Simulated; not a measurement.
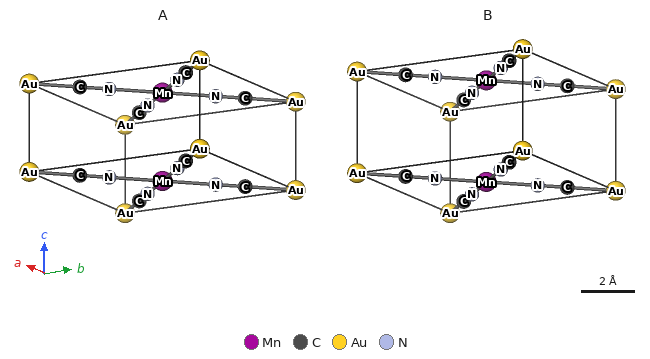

Two geometries of crystalline MnAuC₄N₄ (a generated structure, set up in P4/mmm) (coarse preliminary run), drawn at one scale. One is the start of a relaxation, the other its converged end. A ball-and-stick model of the cell of the calculation, seen from a free direction.

Computed with DFT PBE, scalar-relativistic, plane waves, PAW. Set-up: plane-wave cutoff 420 eV; k-point mesh 4 × 4 × 4; occupations gaussian; smearing width 0.1 eV; collinear spin; cell and atoms relaxed; force threshold 0.04 eV/Å; at most 70 steps.

Question: Which geometry has the lower energy?

Answer: Structure A is the relaxed one. The largest moves relative to the cell, 0.025 Å, are those of C atoms. Largest moves by element: C 0.025 Å, N 0.015 Å. Mn and Au stay in place. Cell: a = b 7.237 → 7.454 Å (+3.0 %), c 3.987 → 3.469 Å (−13.0 %). Volume −7.7 %. Near-neighbour distances that change, for instance: Au–C 1.917 → 2.000 Å, Mn–N 2.030 → 2.106 Å, C–N 1.170 → 1.165 Å. The space group stays P4/mmm (No. 123). Over 4 accepted moves (5 points after the start) the energy falls by 50.5 meV per atom. The largest force component goes from 1.3 to 0.023 eV/Å. The pressure goes from 4.53 to −0.01 GPa. The SCF was repeated once at an unchanged geometry on a basis and grid sized afresh for the cell, which shifted the energy by 0.2 meV per atom at most. The run took 57 s on 1 thread of AMD EPYC 9R45 96-Core Processor (Zen 5), with other jobs on the host, peak memory 0.71 GiB.

Limits of the set-up: the k-point mesh may be coarse for a cell with partly filled bands; without a dispersion correction the spacing of layers or molecules that only dispersion holds together is unreliable.
